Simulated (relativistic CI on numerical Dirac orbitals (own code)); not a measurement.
Relativistic CI calculation for Co³⁺

- system: Co³⁺.
- method: Dirac-Coulomb-Breit CI, KLI orbitals optimised for each configuration, model QED (radiative potential, 1s self-energy scaled to tabulated hydrogen-like ionisation energies), valence Slater integrals scaled by 0.75, one configuration in a parametric crystal field (relativistic CI on numerical Dirac orbitals, in-house)

**Results in brief**

```
       quantity                      value
        outcome                  converged
levels computed                         91
       hardware  1 CPU thread, shared host
```

**Input file**
```
atom Co  Z=27  charge=3  electrons=24
nucleus A=59  rms_radius_fm=3.7875
hamiltonian dirac-coulomb  breit=on  qed=on  c_scale=1
orbitals kli  potential=per-configuration
slater_scale 0.75
correlation none
mixing on
configurations
  [Ar] 3d6
end
crystal_field Td 10Dq=-3800
```

The program writes its results to a structured record and prints no log; tables and figures of this report are taken from that record.

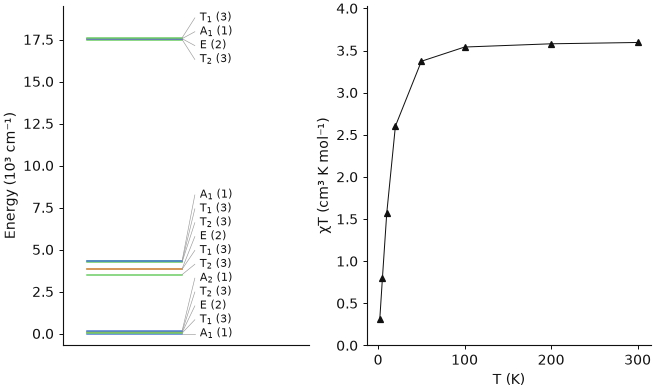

Fig. 1: Crystal-field levels of Co³⁺ (3d⁶) in a cubic field. Labels give the double-group representation and, in brackets, the degeneracy; the lowest 15 of 91 levels are drawn. One open-shell configuration in a parametric field without covalency; powder susceptibility by Van Vleck's formula. Tetrahedral, |10Dq| = 3,800 cm⁻¹. The ground level is A₁, a singlet, with total spin S = 2.00 (from expectation values). The next level lies at 34 cm⁻¹ (T₁). The field lowers the ground state by 1,820 cm⁻¹ against the free ion. χT is 0.319 cm³ K mol⁻¹ at 2 K, 3.37 at 50 K and 3.60 at 300 K, an effective moment of 5.36 μB at room temperature.
